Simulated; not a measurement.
# Bond angles in amorphous 65HfO₂–35Lu₂O₃ (mol %)

Amorphous 65HfO₂–35Lu₂O₃ (mol %) at 10.13 g/cm³. 63 atoms were melted at 5000 K with the pair potential of Pedone and co-workers (2006) and cooled to 300 K at 10 K/ps; then Lu took the place of Er and Hf took the place of Zr. After that cell and atoms were relaxed with LDA, which took the density from 9.09 to 10.13 g/cm³.

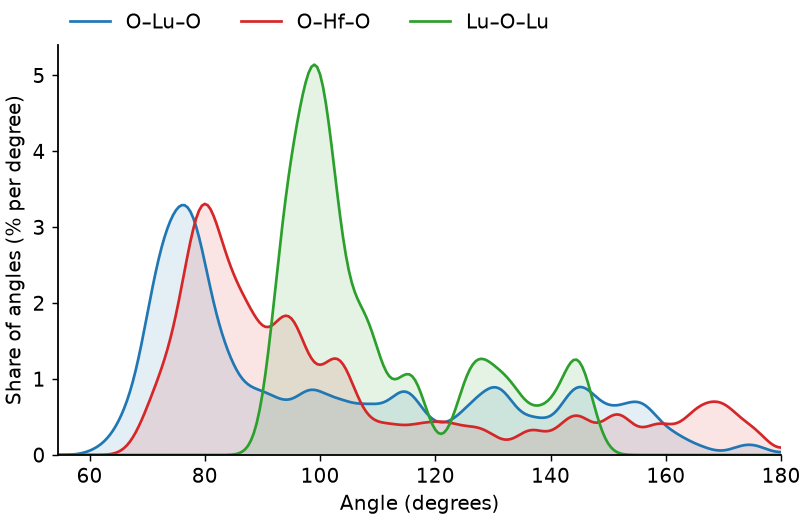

The O–Lu–O angles average 102.0° with a standard deviation of 29.6°; 7 of the 12 Lu atoms have six neighbours and 5 seven, counted to 2.7 Å. The O–Hf–O angles average 104.0° with a standard deviation of 30.2°; 8 of the 11 Hf atoms have six neighbours, 2 seven and 1 five, counted to 2.7 Å. The Lu–O–Lu angles average 110.0° with a standard deviation of 16.3°. The curves are smoothed by 2.5°.

Values given without a source come from calculations.

Cost of the run (cell relaxation, LDA, Lu12Hf11O40, 63 atoms, k-mesh 1×1×1, cutoff 420 eV): 5.1 min of wall time on 4 threads of Arm Neoverse V2, shared host.
